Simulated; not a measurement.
# ZrTi3N4: properties of a relaxed candidate, part 3 of 4

The task, for ZrTi3N4: compute bands, density of states and charges, tighten the relaxation, test it by its phonons and repeat the electronic structure at other levels of theory.

DFT PBE, scalar-relativistic, plane waves, PAW.

## (6) Phonon dispersion

Contents of input.yaml:

```yaml
crystal:
  lattice:
    - [4.358251934, 0.0, 0.0]
    - [0.0, 4.358251934, 0.0]
    - [0.0, 0.0, 4.358251934]
  atoms:
    - { symbol: Zr, position: [0.0, 0.0, 0.0] }
    - { symbol: Ti, position: [0.5, 0.5, 0.0] }
    - { symbol: Ti, position: [0.0, 0.5, 0.5] }
    - { symbol: Ti, position: [0.5, 0.0, 0.5] }
    - { symbol: "N", position: [0.0, 0.0, 0.5] }
    - { symbol: "N", position: [0.5, 0.0, 0.0] }
    - { symbol: "N", position: [0.0, 0.5, 0.0] }
    - { symbol: "N", position: [0.5, 0.5, 0.5] }
basis:
  ecutwfc: 420
kpoints:
  mp_grid: { grid: [10, 10, 10] }
hamiltonian:
  xc: pbe
scf:
  occupations: { method: fermi_dirac, width: 0.15 }
output:
  eigenvalues: true
phonons:
  method: dfpt
  eigenvectors: true
  qmesh: [2, 2, 2]
  temperatures: { t_max: 1000, t_step: 100 }
  qpath:
    path:
      - [[0.0, 0.0, 0.0], [0.0, 0.5, 0.0], [0.5, 0.5, 0.0], [0.0, 0.0, 0.0], [0.5, 0.5, 0.5], [0.0, 0.5, 0.0]]
      - [[0.5, 0.5, 0.5], [0.5, 0.5, 0.0]]
    npoints: 8
```

Launch:

```bash
> dft run input.yaml --threads 4 --pin off --max-ram 8192MiB --backend cpu --events-out ev --progress --plain --runs-dir out
```

Log:

```text
Warning: RAYON_NUM_THREADS=4 ignored (pool sized by the plan → 4); use --threads N
band count auto-derived: 43 (N_el = 68.0; filled up to band 34; 42 by the electrons, moments and atoms)
Engine: dft, aarch64-unknown-linux-gnu
Pseudopotentials: kind: paw
Pseudopotential: Zr, paw, valence charge 12, recommended cutoff 420 eV (normal), Zr.paw
Pseudopotential: Ti, paw, valence charge 12, recommended cutoff 420 eV (normal), Ti.paw
Pseudopotential: N, paw, valence charge 5, recommended cutoff 420 eV (normal), N.paw
Functional definition: PBE
  parameter kappa = 0.804
  parameter beta = 0.06672455060314922
  exchange = pbe_x(kappa = kappa, mu = beta*pi^2/3)
  correlation = pbe_c(beta = beta)
Crystal: 8 atoms, lattice volume = 82.782 Å³
Basis set: ecut = 420 eV, 1647 PW (Γ), exchange–correlation on 60×60×60 points (8 copies of the dense FFT grid, shifted against one another)
Bands: 43, of which v1, the nominal top of the filled ones, is band 34 counted from 1 (33 counted from 0)
Symmetry: 48 space group operations
k-points: 56 of 1000
Non-local potential: Zr, projectors of the file, l = 0: 3, l = 1: 2, l = 2: 2, l = 3: 2
Non-local potential: Ti, projectors of the file, l = 0: 3, l = 1: 2, l = 2: 3, l = 3: 1
Non-local potential: N, projectors of the file, l = 0: 2, l = 1: 2, l = 2: 1
PAW form: soft (Blöchl's): semilocal exchange-correlation on the pseudo side does not see the compensation charge
PAW one-centre angular grid: Zr, 590 points (default); XC on 64 Gauss nodes
PAW one-centre angular grid: Ti, 590 points (default); XC on 64 Gauss nodes
PAW one-centre angular grid: N, 110 points (default); XC on 64 Gauss nodes
Initial density: superposition of atomic densities (neutral atoms: chi_scale 0, normalization atom), corrected by the library's trained network
Initial wavefunctions: pseudopotential atomic-orbital guess
Functional: x = pbe(κ = 0.804, μ = 0.2195149727645171), c = pbe(β = 0.06672455060314922)
SCF iter   1: F=—  HF=-13232.249627 eV  |F-HF|=—  |Δ(HF+E_count)|=         —  Δρ=1.81e-3  dr2=3.15e-3  ethr=1.77e-3  ⟨swp⟩=4.4  Hψ=8867  notcnv=0
preconditioner: auto → Kerker (q_TF=auto, 2.640 Å⁻¹)  [metal: Δε(μ)=0.126 eV  Ē_g=8.348 eV  σ=0.150 eV  W_gap=0.20  n_scr=26 (ndim 8)  ℏωp=24.5 eV  f_vac=0.000  D(μ)=3.41/eV (n_scr^D=26)]
SCF iter   2: F=—  HF=-13232.248403 eV  |F-HF|=—  |Δ(HF+E_count)|=   1.22e-3  Δρ=9.37e-4  dr2=1.06e-3  ethr=4.64e-6  ⟨swp⟩=2.0  Hψ=4277  notcnv=0
SCF iter   3: F=—  HF=-13232.248369 eV  |F-HF|=—  |Δ(HF+E_count)|=   3.31e-5  Δρ=2.16e-4  dr2=4.97e-5  ethr=1.55e-6  ⟨swp⟩=2.0  Hψ=3144  notcnv=0
SCF iter   4: F=—  HF=-13232.248363 eV  |F-HF|=—  |Δ(HF+E_count)|=   6.00e-6  Δρ=6.30e-5  dr2=5.21e-6  ethr=7.30e-8  ⟨swp⟩=2.1  Hψ=3343  notcnv=0
SCF iter   5: F=—  HF=-13232.248362 eV  |F-HF|=—  |Δ(HF+E_count)|=   1.48e-6  Δρ=1.73e-5  dr2=3.95e-7  ethr=7.66e-9  ⟨swp⟩=2.7  Hψ=3508  notcnv=0
SCF iter   6: F=—  HF=-13232.248362 eV  |F-HF|=—  |Δ(HF+E_count)|=   5.93e-8  Δρ=5.35e-6  dr2=1.96e-8  ethr=5.81e-10  ⟨swp⟩=2.2  Hψ=3745  notcnv=0
SCF iter   7: F=—  HF=-13232.248362 eV  |F-HF|=—  |Δ(HF+E_count)|=  6.88e-10  Δρ=1.05e-6  dr2=1.16e-9  ethr=2.89e-11  ⟨swp⟩=2.6  Hψ=4433  notcnv=0
SCF iter   8: F=—  HF=-13232.248362 eV  |F-HF|=—  |Δ(HF+E_count)|=  9.09e-12  Δρ=2.41e-7  dr2=4.91e-11  ethr=1.71e-12  ⟨swp⟩=2.2  Hψ=3544  notcnv=0
SCF iter   9: F=-13232.248362 eV  HF=-13232.248362 eV  |F-HF|=3.64e-12  |Δ(HF+E_count)|=    0.00e0  Δρ=5.67e-8  dr2=1.71e-12  ethr=1.00e-12  ⟨swp⟩=5.3  Hψ=9527  notcnv=0
SCF 1 converged in 9 iterations: F = -13232.248362 eV  dr2 = 1.71e-12
Initial density: read from a saved state, or passed on in memory by an earlier SCF of this step, an earlier step, the calling program or the single point that the run made first
iter 1 solved again at ethr=1.86e-8 eV; its pass at ethr=3.10e-3 eV (dr2=1.27e-5 eV) is discarded
SCF iter   1: F=—  HF=-13232.248361 eV  |F-HF|=—  |Δ(HF+E_count)|=         —  Δρ=1.12e-7  dr2=4.63e-12  ethr=1.86e-8  ⟨swp⟩=3.6  Hψ=16182  notcnv=0
eigensolver tolerance schedule: the retry pair's looser diagonalisation over-reported the residual by 2735070.27 of it (diagonalisation noise at an unbounded share of the residual, at the tolerance the schedule requests for it); recorded, not acted on — ethr = c·dr2/N_el stays at c = 1.0e-1
preconditioner: auto → Kerker (q_TF=auto, 2.640 Å⁻¹)  [metal: Δε(μ)=0.117 eV  Ē_g=8.347 eV  σ=0.150 eV  W_gap=0.19  n_scr=26 (ndim 8)  ℏωp=24.5 eV  f_vac=0.000  D(μ)=3.42/eV (n_scr^D=26)]
SCF iter   2: F=—  HF=-13232.248362 eV  |F-HF|=—  |Δ(HF+E_count)|=   1.08e-6  Δρ=5.12e-8  dr2=9.91e-13  ethr=1.00e-12  ⟨swp⟩=3.6  Hψ=5931  notcnv=0
iter 3 did not close the SCF: its close was put off for the readings that it lacked (scf_convergence_deferred on its scf_iter line)
SCF iter   3: F=-13232.248362 eV  HF=-13232.248362 eV  |F-HF|=1.82e-12  |Δ(HF+E_count)|=  1.82e-11  Δρ=3.37e-8  dr2=5.05e-13  ethr=1.00e-12  ⟨swp⟩=1.0  Hψ=2408  notcnv=0
iter 4 did not close the SCF: its close was put off for the readings that it lacked (scf_convergence_deferred on its scf_iter line)
SCF iter   4: F=-13232.248362 eV  HF=-13232.248362 eV  |F-HF|=0.00e0  |Δ(HF+E_count)|=  3.64e-12  Δρ=5.94e-9  dr2=2.11e-14  ethr=1.00e-12  ⟨swp⟩=1.0  Hψ=2408  notcnv=0
iter 5 did not close the SCF: its close was put off for the readings that it lacked (scf_convergence_deferred on its scf_iter line)
SCF iter   5: F=-13232.248362 eV  HF=-13232.248362 eV  |F-HF|=1.82e-12  |Δ(HF+E_count)|=    0.00e0  Δρ=4.54e-9  dr2=5.24e-15  ethr=1.00e-12  ⟨swp⟩=1.0  Hψ=2408  notcnv=0
iter 6 did not close the SCF: its close was put off for the readings that it lacked (scf_convergence_deferred on its scf_iter line)
SCF iter   6: F=-13232.248362 eV  HF=-13232.248362 eV  |F-HF|=1.82e-12  |Δ(HF+E_count)|=  1.82e-12  Δρ=2.28e-9  dr2=1.74e-15  ethr=1.00e-12  ⟨swp⟩=1.0  Hψ=2408  notcnv=0
SCF iter   7: F=-13232.248362 eV  HF=-13232.248362 eV  |F-HF|=5.46e-12  |Δ(HF+E_count)|=  1.82e-12  Δρ=1.47e-9  dr2=6.75e-16  ethr=1.00e-12  ⟨swp⟩=1.1  Hψ=5095  notcnv=0
SCF 2 converged in 7 iterations: F = -13232.248362 eV  dr2 = 6.75e-16
phonons: the bands overlap, so this run is a metal and interpolates without the dipole-dipole term. If the crystal is really an insulator or semiconductor, its LO-TO splitting is missing
NSCF: frozen V_eff on 56 k-points
NSCF: frozen V_eff on 216 k-points
DFPT response loops at q = (0, 0, 0) (fractional): preconditioner auto → Kerker (q_TF=auto, 2.640 Å⁻¹) (partly filled bands, converged f_vac=0.000); β = 1.00, the filter's whole step (`scf.mixing.beta` (0.50) is not read by the response loops under this deck's `scf.mixing.preconditioner`; to damp them name `kerker` or `kerker_dos`, under which they read `scf.mixing.beta`, and type it under 1.00, their step now; both keys bind the ground state too); Broyden in place of MSR1
NSCF: frozen V_eff on 432 k-points
DFPT response loops at q = (0, 0, -0.5) (fractional): mixed as the last ones told, above
NSCF: frozen V_eff on 432 k-points
DFPT response loops at q = (0, -0.5, -0.5) (fractional): mixed as the last ones told, above
NSCF: frozen V_eff on 432 k-points
DFPT response loops at q = (-0.5, -0.5, -0.5) (fractional): mixed as the last ones told, above
SCF converged after 9 iterations
Free energy (F): -13232.248362 eV
Harris-Foulkes:  -13232.248362 eV  (|F-HF|=3.64e-12)
Internal energy: -13231.989736 eV  (E = F + TS)
E sigma→0 (E₀):  -13232.119049 eV
Entropy (-TS):   -0.258626 eV (-32.328 meV/atom)
Fermi energy:    16.889837 eV
--- Per-component energies (eV) ---
  E_band       = -320.637475
  E_kinetic    = 1685.250383
  E_local      = -3065.200402  (includes V_loc(G=0)·N_el)
  E_nonlocal   = 277.710217
  E_hartree    = 1159.828446
  E_xc         = -703.052229
  E_vxc        = -874.190558  (∫ρ·V_xc dr)
  E_paw        = -6602.266267  (= ΣΔE_a)
  E_vpaw       = -663.864753  (= ΣTr[D̂ρ^β])
  E_aug_tail   = 0.000737  (compensation charges beyond the density's cutoff)
  E_ewald      = -5984.260620
  E_smearing   = -0.258626  (= −TS)
  E_closure    = -0.000000  (closes the sum)
  Σ components = -13232.248362   (vs F -13232.248362, Δ=0.00e0)
--- Band table (eV; the first three rows and the last of 56) ---
  k-point 0: bands = ["-40.9711", "-40.9028", "-40.9028", "-32.0557", "-17.3843", "-17.3843", "-17.3843", "-17.1915", "-17.1915", "-17.1915", "-17.0945", "-17.0945", "-17.0945", "-10.3390", "-10.3390", "-10.3390", "0.2057", "1.1583", "1.1583", "1.6006", "11.5050", "11.5050", "11.5050", "13.4979", "13.4979", "13.4979", "13.8746", "13.8746", "13.8746", "14.1022", "14.1022", "14.1022", "14.7435", "14.7435", "14.7435", "16.3728", "16.3728", "16.3728", "17.5521", "17.5521", "18.3698", "18.8675", "18.8675"]
  k-point 1: bands = ["-40.9696", "-40.9043", "-40.9028", "-32.0557", "-17.3800", "-17.3800", "-17.3782", "-17.1929", "-17.1927", "-17.1927", "-17.1027", "-17.0973", "-17.0973", "-10.3527", "-10.3396", "-10.3396", "0.2715", "1.1912", "1.2105", "1.6257", "11.4014", "11.4955", "11.4955", "13.1171", "13.1171", "13.2697", "13.8055", "13.8553", "13.8553", "13.9228", "14.2287", "14.5540", "14.5540", "14.6335", "14.6335", "16.2935", "16.5943", "16.5943", "17.5750", "17.9521", "18.4599", "18.9713", "18.9949"]
  k-point 2: bands = ["-40.9653", "-40.9085", "-40.9028", "-32.0556", "-17.3679", "-17.3679", "-17.3604", "-17.1968", "-17.1968", "-17.1966", "-17.1262", "-17.1046", "-17.1046", "-10.3883", "-10.3413", "-10.3413", "0.4519", "1.2791", "1.3332", "1.7075", "11.1530", "11.4694", "11.4694", "12.6584", "12.6584", "12.7425", "13.0796", "13.2687", "13.7988", "13.7988", "14.0649", "14.3096", "14.3096", "15.3726", "15.3726", "16.0709", "17.0899", "17.0899", "17.6359", "18.5029", "18.6268", "18.9308", "18.9308"]
  k-point 55: bands = ["-40.9249", "-40.9249", "-40.9249", "-32.0524", "-17.5349", "-17.3917", "-17.3917", "-17.3917", "-17.0973", "-17.0973", "-17.0777", "-17.0777", "-17.0777", "-10.4189", "-10.4189", "-10.4189", "2.3842", "2.6569", "2.6569", "2.6569", "8.9370", "8.9370", "8.9370", "9.5600", "10.9965", "10.9965", "11.6587", "11.6587", "11.6587", "11.6870", "11.6870", "11.6870", "18.3788", "18.3788", "18.3788", "18.3990", "18.3990", "18.7192", "18.7192", "18.7192", "18.9776", "20.8305", "20.8305"]
--- Phonons (Γ-DFPT): 6 representative perturbations + reference (Σ response iterations 18) ---
  ASR residual: 1.698e-3 → 0.000e0 eV/Å²; symmetrization residual: 5.097e-6 eV/Å²
  ASR residual per site (eV/Å²): 2.25e-4 1.70e-3 1.70e-3 1.70e-3 2.17e-4 2.17e-4 2.17e-4 4.28e-6
  Γ frequencies (cm⁻¹): 0.00 0.00 0.00 206.45 206.45 206.45 252.21 252.21 252.21 269.18 269.18 269.18 428.02 428.02 428.02 442.29 442.29 442.29 462.23 462.23 462.23 614.40 614.40 614.40
--- Phonons (arbitrary-q DFPT): 4 irreducible q on the 2×2×2 mesh ---
  q = [0.0000, 0.0000, 0.0000] (star 1, of the zone-centre solve; hermiticity 4.74e-7, symmetrization 7.52e-13): -0.00 -0.00 0.00 206.45 206.45 206.45 252.21 252.21 252.21 269.18 269.18 269.18 428.02 428.02 428.02 442.29 442.29 442.29 462.23 462.23 462.23 614.40 614.40 614.40
  q = [0.0000, 0.0000, -0.5000] (star 3, 14 solved perturbations in 2664 linear systems a pass and spin channel, the states on 216 of 1000 k-point pairs; hermiticity 5.69e-7, symmetrization 6.71e-13): 155.55 155.55 157.50 171.80 184.59 184.59 218.15 234.21 249.62 249.62 266.82 266.82 416.74 416.74 439.62 439.62 441.48 443.54 443.54 459.95 470.58 608.62 608.62 660.42
  q = [0.0000, -0.5000, -0.5000] (star 3, 14 solved perturbations in 2664 linear systems a pass and spin channel, the states on 216 of 1000 k-point pairs; hermiticity 4.18e-7, symmetrization 1.20e-13): 103.85 159.36 160.09 160.09 190.33 202.88 215.82 224.11 252.33 252.33 264.14 264.14 416.49 416.49 420.00 439.57 443.46 443.46 464.67 486.00 486.00 600.97 651.36 679.14
  q = [-0.5000, -0.5000, -0.5000] (star 1, 6 solved perturbations in 936 linear systems a pass and spin channel, the states on 216 of 1000 k-point pairs; hermiticity 3.70e-7, symmetrization 1.27e-12): 121.66 121.66 156.66 156.66 156.66 182.69 182.69 182.69 208.41 275.31 275.31 275.31 440.41 440.41 440.41 442.21 442.21 442.21 499.07 499.07 499.07 652.96 652.96 698.35
  sum rule: each row above includes the acoustic sum rule's correction from the zone centre's row sums; it moved no ω² by more than (3.11 cm⁻¹)²
  mesh force constants: q→R imaginary residual 7.68e-18; ASR residual 1.698e-3 → 0.000e0 eV/Å²; symmetrization residual 1.421e-14 eV/Å²
  interpolated dispersion: 50 rows × 24 modes
  density of states and harmonic sums: on the 14×14×14 q-mesh, interpolated from the force constants of a 2×2×2 supercell (no non-analytic term)
  largest difference from the sums on the solved wave vectors: F 4.72e-2 eV, S 7.94e-5 and C_V 3.22e-5 eV/K
  zero-point energy: 0.520200 eV/cell   skipped modes (ω ≤ 0): 3   left out of the sums: 4.56e-5 of the cell's modes: C_V's classical limit lies that fraction below 3 k_B per atom; for a crystal, a wire or a layer, F and S can be off by more, and a phonons.interpolated_qmesh denser along its periods is the remedy for the sampling
```

It took 15 min on 4 threads of Arm Neoverse V1, shared host; peak memory 2.4 GiB.

From phbands.tsv, interpolated from the 2×2×2 mesh, the frequencies at the labelled points (cm⁻¹; i: imaginary):

```
point                                                                                      frequencies
    X  156 156 158 172 185 185 218 234 250 250 267 267 417 417 440 440 442 444 444 460 471 609 609 660
    M  104 159 160 160 190 203 216 224 252 252 264 264 416 416 420 440 444 444 465 486 486 601 651 679
    R  122 122 157 157 157 183 183 183 208 275 275 275 440 440 440 442 442 442 499 499 499 653 653 698
```

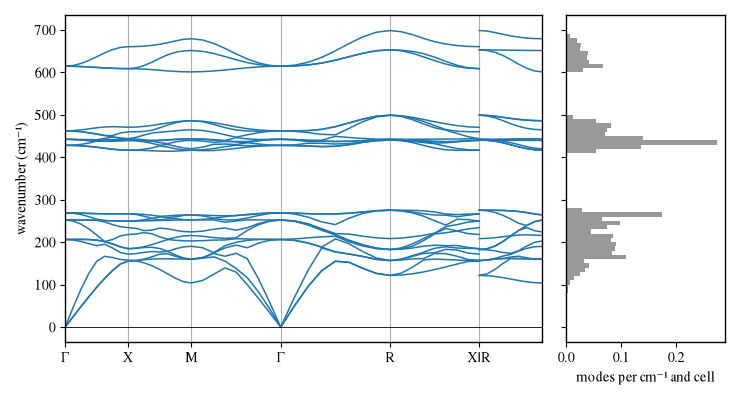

Phonon dispersion and density of states; imaginary frequencies are drawn below zero.

Harmonic thermodynamics from phthermo.tsv, per atom:

| T (K) | F_vib (meV) | S (k_B) | C_V (k_B) |
| --- | --- | --- | --- |
| 0 | 65.0 | 0.00 | 0.00 |
| 100 | 64.1 | 0.38 | 0.85 |
| 200 | 56.9 | 1.31 | 1.84 |
| 300 | 41.8 | 2.16 | 2.34 |
| 400 | 20.1 | 2.87 | 2.59 |
| 500 | -7.3 | 3.47 | 2.72 |
| 600 | -39.4 | 3.97 | 2.80 |
| 700 | -75.5 | 4.41 | 2.85 |
| 800 | -115.2 | 4.79 | 2.89 |
| 900 | -157.9 | 5.13 | 2.91 |
| 1000 | -203.5 | 5.44 | 2.93 |

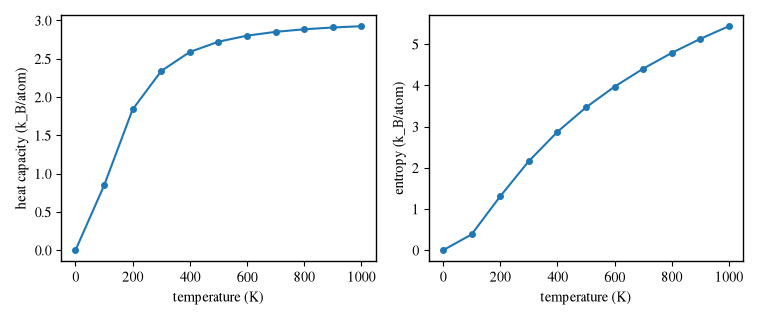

Harmonic heat capacity and entropy; the classical limit of the heat capacity is 3 k_B.

(Part 3 of 4 ends here.)
